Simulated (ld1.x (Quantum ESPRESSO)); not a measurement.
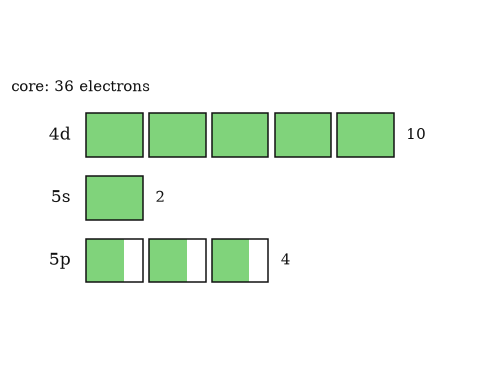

**Figure 1.** The valence shells of the reference configuration: a box for each of the 2l + 1 orbitals, shaded by the share of the shell that is filled, with the electron count at the right.

Pseudopotential generation: Te (part 1 of 2)

System: tellurium (Te, Z = 52), core [Kr], reference valence 4d10 5s2 5p4, valence charge 16.
Method: TM potential, PBE, fully relativistic, made with ld1.x (Quantum ESPRESSO) 7.5.

## Summary

- outcome: generated, with a spurious state above the valence levels
- cutoffs needed: 120 Ry and 200 Ry (the cutoffs, on a coarse ladder, from which the occupation-weighted sum of valence levels, in a spherical-Bessel basis at the reference potential, stays within 10 and 1 mRy of its value at 400 Ry); ghost states and empty shells don't enter this sum
- ghost test: no ghost state below the valence levels in the s, p1/2, p3/2, d3/2, d5/2, f channels (spherical-Bessel basis up to 400 Ry, 20 bohr box)
- largest excitation error: +175 meV (all-electron minus pseudo) for 4d10 5s2 5p1, out of 7 test configurations
- clearest signs, in the scattering phases, of states that the all-electron atom lacks: s near −0.4 Ry
- range over which the phases arctan(r u′/u) at the test radius agree within 0.05 rad (a looser test near the poles than one of phase shifts): s: up to about -0.8 Ry; p1/2: up to about 0.4 Ry; p3/2: up to about 0.4 Ry; d3/2: up to about 2.0 Ry; d5/2: up to about 2.2 Ry
- hardware: 1 CPU thread, shared host
- wall time: 2 s

## Remarks

The Bessel test looks below the valence levels only. The scattering phases show an s state near −0.4 Ry, 0.7 Ry above the channel's reference energy, that the all-electron atom lacks, which is too close to the valence region for the potential to be used.

## The input
```
 &input
   title='Te', zed=52., rel=2, dft='PBE', iswitch=3,
   config='[Kr] 4d10 5s2 5p4', rel_dist='average',
   nld=5, rlderiv=1.75, eminld=-5.0, emaxld=5.0, deld=0.02
 /
 &inputp
   pseudotype=2, tm=.true., lloc=-2, rcloc=1.50,
   nlcc=.false.,
   file_pseudopw='Te.UPF', file_wfcaegen='ae.wfc', file_wfcncgen='nc.wfc', file_beta='beta', file_chi='chi'
 /
3
5S  1  0   2.00   0.00  1.30  1.30  0.0
5P  2  1   4.00   0.00  1.60  1.60  0.0
4D  3  2  10.00   0.00  1.30  1.30  0.0
 &test
   configts(1)='4d10 5s2 5p4'
 /
```

## Input of the test run
```
 &input
   title='Te', zed=52., rel=2, dft='PBE', iswitch=2,
   config='[Kr] 4d10 5s2 5p4', rel_dist='average'
 /
 &test
   file_pseudo='Te.UPF', nconf=8,
   configts(1)='4d10 5s2 5p4',
   configts(2)='4d10 5s2 5p3',
   configts(3)='4d10 5s2 5p2',
   configts(4)='4d10 5s2 5p1',
   configts(5)='4d10 5s0 5p6',
   configts(6)='4d10 5s1 5p5',
   configts(7)='4d10 5s2 5p3.5',
   configts(8)='4d10 5s1 5p4'
 /
```

Launched with:
```bash
ld1.x < Te.in > Te.out
```

## The program's output
```
     Program LD1 v.7.5
     --------------------------- All-electron run ----------------------------

     Te
     dirac relativistic calculation

     atomic number is 52.00
     dft =PBE   lsd =0 sic =0 latt =0  beta=0.20 tr2=1.0E-14
     Exchange-correlation= PBE
                           (   1   4   3   4   0   0   0)
     mesh =1245 r(mesh) =  99.36066 a.u. xmin = -7.00 dx = 0.01250
     1 Ry =  13.60569312 eV, c = 137.03599908

     n l j   nl                  e(Ry)          e(Ha)          e(eV)
     Spin orbit split results
     1 0 0.5 1S 1( 2.00)     -2323.0618     -1161.5309    -31606.8664
     2 0 0.5 2S 1( 2.00)      -356.1227      -178.0613     -4845.2962
     2 1 0.5 2P 1( 2.00)      -333.6469      -166.8234     -4539.4967
     2 1 1.5 2P 1( 4.00)      -313.4722      -156.7361     -4265.0063
     3 0 0.5 3S 1( 2.00)       -70.8722       -35.4361      -964.2652
     3 1 0.5 3P 1( 2.00)       -61.6341       -30.8171      -838.5752
     3 1 1.5 3P 1( 4.00)       -57.8740       -28.9370      -787.4155
     4 0 0.5 4S 1( 2.00)       -12.0709        -6.0355      -164.2330
     4 1 0.5 4P 1( 2.00)        -8.8968        -4.4484      -121.0473
     4 1 1.5 4P 1( 4.00)        -8.1831        -4.0916      -111.3370
     3 2 1.5 3D 1( 4.00)       -41.5855       -20.7928      -565.7998
     3 2 2.5 3D 1( 6.00)       -40.7993       -20.3996      -555.1027
     4 2 1.5 4D 1( 4.00)        -3.1226        -1.5613       -42.4857
     4 2 2.5 4D 1( 6.00)        -3.0148        -1.5074       -41.0190
     5 0 0.5 5S 1( 2.00)        -1.1092        -0.5546       -15.0918
     5 1 0.5 5P 1( 1.33)        -0.4777        -0.2389        -6.4996
     5 1 1.5 5P 1( 2.67)        -0.4195        -0.2097        -5.7074
     Averaged results
     1 0     1S 1( 2.00)     -2323.0618     -1161.5309    -31606.8664
     2 0     2S 1( 2.00)      -356.1227      -178.0613     -4845.2962
     2 1     2P 1( 6.00)      -320.1971      -160.0985     -4356.5031
     3 0     3S 1( 2.00)       -70.8722       -35.4361      -964.2652
     3 1     3P 1( 6.00)       -59.1274       -29.5637      -804.4688
     4 0     4S 1( 2.00)       -12.0709        -6.0355      -164.2330
     4 1     4P 1( 6.00)        -8.4210        -4.2105      -114.5737
     3 2     3D 1(10.00)       -41.1138       -20.5569      -559.3815
     4 2     4D 1(10.00)        -3.0580        -1.5290       -41.6057
     5 0     5S 1( 2.00)        -1.1092        -0.5546       -15.0918
     5 1     5P 1( 4.00)        -0.4389        -0.2194        -5.9715

     final scf error:  5.0E-15 reached in  25 iterations

     Etot =  -13593.613437 Ry,   -6796.806718 Ha, -184950.532854 eV

     Ekin =   14376.615553 Ry,    7188.307777 Ha,  195603.819362 eV
     Encl =  -33022.777644 Ry,  -16511.388822 Ha, -449297.778691 eV
     Eh   =    5404.670134 Ry,    2702.335067 Ha,   73534.283281 eV
     Exc  =    -352.121480 Ry,    -176.060740 Ha,   -4790.856806 eV

     normalization and overlap integrals

     s(1S/1S) =  1.000000  <r> =   0.0278  <r2> =    0.0010  r(max) =   0.0178
     s(2S/2S) =  1.000000  <r> =   0.1194  <r2> =    0.0169  r(max) =   0.1014
     s(2P/2P) =  1.000000  <r> =   0.1008  <r2> =    0.0125  r(max) =   0.0780
     s(2P/2P) =  1.000000  <r> =   0.1064  <r2> =    0.0138  r(max) =   0.0830
     s(3S/3S) =  1.000000  <r> =   0.3218  <r2> =    0.1185  r(max) =   0.2934
     s(3P/3P) =  1.000000  <r> =   0.3122  <r2> =    0.1133  r(max) =   0.2791
     s(3P/3P) =  1.000000  <r> =   0.3236  <r2> =    0.1215  r(max) =   0.2897
     s(4S/4S) =  1.000000  <r> =   0.7647  <r2> =    0.6611  r(max) =   0.7038
     s(4P/4P) =  1.000000  <r> =   0.8016  <r2> =    0.7331  r(max) =   0.7216
     s(4P/4P) =  1.000000  <r> =   0.8303  <r2> =    0.7863  r(max) =   0.7492
     s(3D/3D) =  1.000000  <r> =   0.2947  <r2> =    0.1030  r(max) =   0.2372
     s(3D/3D) =  1.000000  <r> =   0.2983  <r2> =    0.1054  r(max) =   0.2402
     s(4D/4D) =  1.000000  <r> =   0.9649  <r2> =    1.0949  r(max) =   0.8076
     s(4D/4D) =  1.000000  <r> =   0.9771  <r2> =    1.1233  r(max) =   0.8177
     s(5S/5S) =  1.000000  <r> =   2.0865  <r2> =    4.9474  r(max) =   1.7972
     s(5P/5P) =  1.000000  <r> =   2.5836  <r2> =    7.7419  r(max) =   2.1144
     s(5P/5P) =  1.000000  <r> =   2.7154  <r2> =    8.5667  r(max) =   2.1952

     ------------------------ End of All-electron run ------------------------

     --------------------- Generating NC pseudopotential ---------------------

      Generating local potential from pseudized AE potential:
      Matching radius rcloc =   1.5000
      Enforcing V''(0)=0 (lloc=-2)

      Local pseudo, rcloc= 1.490 Estimated cut-off energy=    14.56 Ry

     Fully relativistic calculation: |psi|^2

     Wfc 5S LC norm =  0.99990029 SC norm =  0.00009312 missing  0.00000659

     Wfc 5P LC norm =  0.99993584 SC norm =  0.00006343 missing  0.00000073

     Wfc 5P LC norm =  0.99994200 SC norm =  0.00004839 missing  0.00000961

     Wfc 4D LC norm =  0.99959483 SC norm =  0.00040502 missing  0.00000016

     Wfc 4D LC norm =  0.99960345 SC norm =  0.00039430 missing  0.00000225

      Wfc   5S  rcut= 1.315  Using Troullier-Martins method

      Wfc   5P  rcut= 1.606  Using Troullier-Martins method

      Wfc   5P  rcut= 1.606  Using Troullier-Martins method

      Wfc   4D  rcut= 1.315  Using Troullier-Martins method

      Wfc   4D  rcut= 1.315  Using Troullier-Martins method

     ------------------- End of pseudopotential generation -------------------

     --------------------------- All-electron run ----------------------------

     Te
     dirac relativistic calculation

     atomic number is 52.00
     dft =PBE   lsd =0 sic =0 latt =0  beta=0.20 tr2=1.0E-14
     Exchange-correlation= PBE
                           (   1   4   3   4   0   0   0)
     mesh =1245 r(mesh) =  99.36066 a.u. xmin = -7.00 dx = 0.01250
     1 Ry =  13.60569312 eV, c = 137.03599908

     n l j   nl                  e(Ry)          e(Ha)          e(eV)
     Spin orbit split results
     1 0 0.5 1S 1( 2.00)     -2323.0618     -1161.5309    -31606.8664
     2 0 0.5 2S 1( 2.00)      -356.1227      -178.0613     -4845.2962
     2 1 0.5 2P 1( 2.00)      -333.6469      -166.8234     -4539.4967
     2 1 1.5 2P 1( 4.00)      -313.4722      -156.7361     -4265.0063
     3 0 0.5 3S 1( 2.00)       -70.8722       -35.4361      -964.2652
     3 1 0.5 3P 1( 2.00)       -61.6341       -30.8171      -838.5752
     3 1 1.5 3P 1( 4.00)       -57.8740       -28.9370      -787.4155
     4 0 0.5 4S 1( 2.00)       -12.0709        -6.0355      -164.2330
     4 1 0.5 4P 1( 2.00)        -8.8968        -4.4484      -121.0473
     4 1 1.5 4P 1( 4.00)        -8.1831        -4.0916      -111.3370
     3 2 1.5 3D 1( 4.00)       -41.5855       -20.7928      -565.7998
     3 2 2.5 3D 1( 6.00)       -40.7993       -20.3996      -555.1027
     4 2 1.5 4D 1( 4.00)        -3.1226        -1.5613       -42.4857
     4 2 2.5 4D 1( 6.00)        -3.0148        -1.5074       -41.0190
     5 0 0.5 5S 1( 2.00)        -1.1092        -0.5546       -15.0918
     5 1 0.5 5P 1( 1.33)        -0.4777        -0.2389        -6.4996
     5 1 1.5 5P 1( 2.67)        -0.4195        -0.2097        -5.7074
     Averaged results
     1 0     1S 1( 2.00)     -2323.0618     -1161.5309    -31606.8664
     2 0     2S 1( 2.00)      -356.1227      -178.0613     -4845.2962
     2 1     2P 1( 6.00)      -320.1971      -160.0985     -4356.5031
     3 0     3S 1( 2.00)       -70.8722       -35.4361      -964.2652
     3 1     3P 1( 6.00)       -59.1274       -29.5637      -804.4688
     4 0     4S 1( 2.00)       -12.0709        -6.0355      -164.2330
     4 1     4P 1( 6.00)        -8.4210        -4.2105      -114.5737
     3 2     3D 1(10.00)       -41.1138       -20.5569      -559.3815
     4 2     4D 1(10.00)        -3.0580        -1.5290       -41.6057
     5 0     5S 1( 2.00)        -1.1092        -0.5546       -15.0918
     5 1     5P 1( 4.00)        -0.4389        -0.2194        -5.9715

     final scf error:  5.0E-15 reached in  25 iterations

     Etot =  -13593.613437 Ry,   -6796.806718 Ha, -184950.532854 eV

     Ekin =   14376.615553 Ry,    7188.307777 Ha,  195603.819362 eV
     Encl =  -33022.777644 Ry,  -16511.388822 Ha, -449297.778691 eV
     Eh   =    5404.670134 Ry,    2702.335067 Ha,   73534.283281 eV
     Exc  =    -352.121480 Ry,    -176.060740 Ha,   -4790.856806 eV

     normalization and overlap integrals

     s(1S/1S) =  1.000000  <r> =   0.0278  <r2> =    0.0010  r(max) =   0.0178
     s(2S/2S) =  1.000000  <r> =   0.1194  <r2> =    0.0169  r(max) =   0.1014
     s(2P/2P) =  1.000000  <r> =   0.1008  <r2> =    0.0125  r(max) =   0.0780
     s(2P/2P) =  1.000000  <r> =   0.1064  <r2> =    0.0138  r(max) =   0.0830
     s(3S/3S) =  1.000000  <r> =   0.3218  <r2> =    0.1185  r(max) =   0.2934
     s(3P/3P) =  1.000000  <r> =   0.3122  <r2> =    0.1133  r(max) =   0.2791
     s(3P/3P) =  1.000000  <r> =   0.3236  <r2> =    0.1215  r(max) =   0.2897
     s(4S/4S) =  1.000000  <r> =   0.7647  <r2> =    0.6611  r(max) =   0.7038
     s(4P/4P) =  1.000000  <r> =   0.8016  <r2> =    0.7331  r(max) =   0.7216
     s(4P/4P) =  1.000000  <r> =   0.8303  <r2> =    0.7863  r(max) =   0.7492
     s(3D/3D) =  1.000000  <r> =   0.2947  <r2> =    0.1030  r(max) =   0.2372
     s(3D/3D) =  1.000000  <r> =   0.2983  <r2> =    0.1054  r(max) =   0.2402
     s(4D/4D) =  1.000000  <r> =   0.9649  <r2> =    1.0949  r(max) =   0.8076
     s(4D/4D) =  1.000000  <r> =   0.9771  <r2> =    1.1233  r(max) =   0.8177
     s(5S/5S) =  1.000000  <r> =   2.0865  <r2> =    4.9474  r(max) =   1.7972
     s(5P/5P) =  1.000000  <r> =   2.5836  <r2> =    7.7419  r(max) =   2.1144
     s(5P/5P) =  1.000000  <r> =   2.7154  <r2> =    8.5667  r(max) =   2.1952

     ------------------------ End of All-electron run ------------------------

     Computing logarithmic derivative in   1.74199
     Computing logarithmic derivative in   1.74199
     Computing the partial wave expansion
     R is outside the sphere for l=    0 j= 0.50
     R is outside the sphere for l=    1 j= 0.50
     R is outside the sphere for l=    1 j= 1.50
     R is outside the sphere for l=    2 j= 1.50
     R is outside the sphere for l=    2 j= 2.50

     ---------------------- Testing the pseudopotential ----------------------

     Te
     dirac relativistic calculation

     atomic number is 52.00   valence charge is 16.00
     dft =PBE   lsd =0 sic =0 latt =0  beta=0.20 tr2=1.0E-14
     mesh =1245 r(mesh) =  99.36066 xmin = -7.00 dx = 0.01250

     n l  j  nl             e AE (Ry)       e PS (Ry)    De AE-PS (Ry)
     3 2 1.5 4D   1( 4.00)       -3.12264       -3.12264       -0.00000
     3 2 2.5 4D   1( 6.00)       -3.01484       -3.01489        0.00004
     1 0 0.5 5S   1( 2.00)       -1.10923       -1.10921       -0.00002
     2 1 0.5 5P   1( 1.33)       -0.47771       -0.47769       -0.00003
     2 1 1.5 5P   1( 2.67)       -0.41949       -0.41948       -0.00000

     eps = 6.8E-15  iter = 16

     Etot =  -13593.613437 Ry,   -6796.806718 Ha, -184950.532854 eV
     Etotps =  -189.111000 Ry,     -94.555500 Ha,   -2572.986234 eV

     Ekin =     129.600997 Ry,      64.800499 Ha,    1763.311399 eV
     Encl =    -392.176092 Ry,    -196.088046 Ha,   -5335.827554 eV
     Ehrt =     160.538022 Ry,      80.269011 Ha,    2184.231063 eV
     Ecxc =     -19.898654 Ry,      -9.949327 Ha,    -270.734985 eV
     Epseu=     -67.175273 Ry,     -33.587637 Ha,    -913.966156 eV

     ---------------------- End of pseudopotential test ----------------------
```

## Output of the test run (extracts)
```
     ---------------------- Testing the pseudopotential ----------------------

     Te
     dirac relativistic calculation

     atomic number is 52.00   valence charge is 16.00
     dft =PBE   lsd =0 sic =0 latt =0  beta=0.20 tr2=1.0E-14
     mesh =1245 r(mesh) =  99.36066 xmin = -7.00 dx = 0.01250

     n l  j  nl             e AE (Ry)       e PS (Ry)    De AE-PS (Ry)
     3 2 1.5 4D   1( 4.00)       -3.12264       -3.12264       -0.00000
     3 2 2.5 4D   1( 6.00)       -3.01484       -3.01489        0.00004
     1 0 0.5 5S   1( 2.00)       -1.10923       -1.10921       -0.00002
     2 1 0.5 5P   1( 1.33)       -0.47771       -0.47769       -0.00003
     2 1 1.5 5P   1( 2.67)       -0.41949       -0.41948       -0.00000

     eps = 6.6E-15  iter = 16

     Etot =  -13593.613437 Ry,   -6796.806718 Ha, -184950.532854 eV
     Etotps =  -189.111000 Ry,     -94.555500 Ha,   -2572.986235 eV

     Ekin =     129.600997 Ry,      64.800499 Ha,    1763.311398 eV
     Encl =    -392.176092 Ry,    -196.088046 Ha,   -5335.827556 eV
     Ehrt =     160.538022 Ry,      80.269011 Ha,    2184.231065 eV
     Ecxc =     -19.898654 Ry,      -9.949327 Ha,    -270.734986 eV
     Epseu=     -67.175273 Ry,     -33.587637 Ha,    -913.966156 eV

     ---------------------- End of pseudopotential test ----------------------

     ---------------------- Testing the pseudopotential ----------------------

     Te
     dirac relativistic calculation

     atomic number is 52.00   valence charge is 16.00
     dft =PBE   lsd =0 sic =0 latt =0  beta=0.20 tr2=1.0E-14
     mesh =1245 r(mesh) =  99.36066 xmin = -7.00 dx = 0.01250

     n l  j  nl             e AE (Ry)       e PS (Ry)    De AE-PS (Ry)
     3 2 1.5 4D   1( 4.00)       -3.78614       -3.77164       -0.01451  !
     3 2 2.5 4D   1( 6.00)       -3.67816       -3.66397       -0.01419  !
     1 0 0.5 5S   1( 2.00)       -1.72172       -1.71936       -0.00236
     2 1 0.5 5P   1( 1.00)       -1.05245       -1.05067       -0.00178
     2 1 1.5 5P   1( 2.00)       -0.98428       -0.98269       -0.00159

     eps = 2.1E-15  iter = 19

     Etot =  -13592.896870 Ry,   -6796.448435 Ha, -184940.783466 eV
     Etotps =  -188.395127 Ry,     -94.197564 Ha,   -2563.246287 eV
     dEtot_ae =       0.716567 Ry
     dEtot_ps =       0.715873 Ry,   Delta E=       0.000694 Ry

     Ekin =     129.296699 Ry,      64.648349 Ha,    1759.171208 eV
     Encl =    -381.789002 Ry,    -190.894501 Ha,   -5194.503993 eV
     Ehrt =     150.692707 Ry,      75.346353 Ha,    2050.278724 eV
     Ecxc =     -19.385973 Ry,      -9.692986 Ha,    -263.759597 eV
     Epseu=     -67.209559 Ry,     -33.604779 Ha,    -914.432630 eV

     ---------------------- End of pseudopotential test ----------------------

     ---------------------- Testing the pseudopotential ----------------------

     Te
     dirac relativistic calculation

     atomic number is 52.00   valence charge is 16.00
     dft =PBE   lsd =0 sic =0 latt =0  beta=0.20 tr2=1.0E-14
     mesh =1245 r(mesh) =  99.36066 xmin = -7.00 dx = 0.01250

     n l  j  nl             e AE (Ry)       e PS (Ry)    De AE-PS (Ry)
     3 2 1.5 4D   1( 4.00)       -4.54444       -4.50465       -0.03978  !
     3 2 2.5 4D   1( 6.00)       -4.43609       -4.39709       -0.03900  !
     1 0 0.5 5S   1( 2.00)       -2.40320       -2.39655       -0.00665  !
     2 1 0.5 5P   1( 0.67)       -1.69330       -1.68743       -0.00588  !
     2 1 1.5 5P   1( 1.33)       -1.61459       -1.60928       -0.00531  !

     eps = 9.1E-15  iter = 23

     Etot =  -13591.577656 Ry,   -6795.788828 Ha, -184922.834651 eV
     Etotps =  -187.079259 Ry,     -93.539629 Ha,   -2545.342981 eV
     dEtot_ae =       2.035780 Ry
     dEtot_ps =       2.031742 Ry,   Delta E=       0.004039 Ry

     Ekin =     128.851237 Ry,      64.425619 Ha,    1753.110395 eV
     Encl =    -370.035727 Ry,    -185.017863 Ha,   -5034.592539 eV
     Ehrt =     140.258657 Ry,      70.129329 Ha,    1908.316250 eV
     Ecxc =     -18.809111 Ry,      -9.404555 Ha,    -255.910991 eV
     Epseu=     -67.344316 Ry,     -33.672158 Ha,    -916.266096 eV

     ---------------------- End of pseudopotential test ----------------------

     ---------------------- Testing the pseudopotential ----------------------

     Te
     dirac relativistic calculation

     atomic number is 52.00   valence charge is 16.00
     dft =PBE   lsd =0 sic =0 latt =0  beta=0.20 tr2=1.0E-14
     mesh =1245 r(mesh) =  99.36066 xmin = -7.00 dx = 0.01250

     n l  j  nl             e AE (Ry)       e PS (Ry)    De AE-PS (Ry)
     3 2 1.5 4D   1( 4.00)       -5.37934       -5.29961       -0.07973  !
     3 2 2.5 4D   1( 6.00)       -5.27044       -5.19221       -0.07823  !
     1 0 0.5 5S   1( 2.00)       -3.13662       -3.12316       -0.01347  !
     2 1 0.5 5P   1( 0.33)       -2.38471       -2.37096       -0.01375  !
     2 1 1.5 5P   1( 0.67)       -2.29488       -2.28241       -0.01247  !

     eps = 7.3E-16  iter = 21

     Etot =  -13589.598543 Ry,   -6794.799272 Ha, -184895.907444 eV
     Etotps =  -185.108975 Ry,     -92.554488 Ha,   -2518.535909 eV
     dEtot_ae =       4.014894 Ry
     dEtot_ps =       4.002025 Ry,   Delta E=       0.012868 Ry

     Ekin =     128.283891 Ry,      64.141946 Ha,    1745.391255 eV
     Encl =    -357.261467 Ry,    -178.630734 Ha,   -4860.789886 eV
     Ehrt =     129.656378 Ry,      64.828189 Ha,    1764.064891 eV
     Ecxc =     -18.203684 Ry,      -9.101842 Ha,    -247.673744 eV
     Epseu=     -67.584093 Ry,     -33.792046 Ha,    -919.528425 eV

     ---------------------- End of pseudopotential test ----------------------
```

(Continued in part 2.)
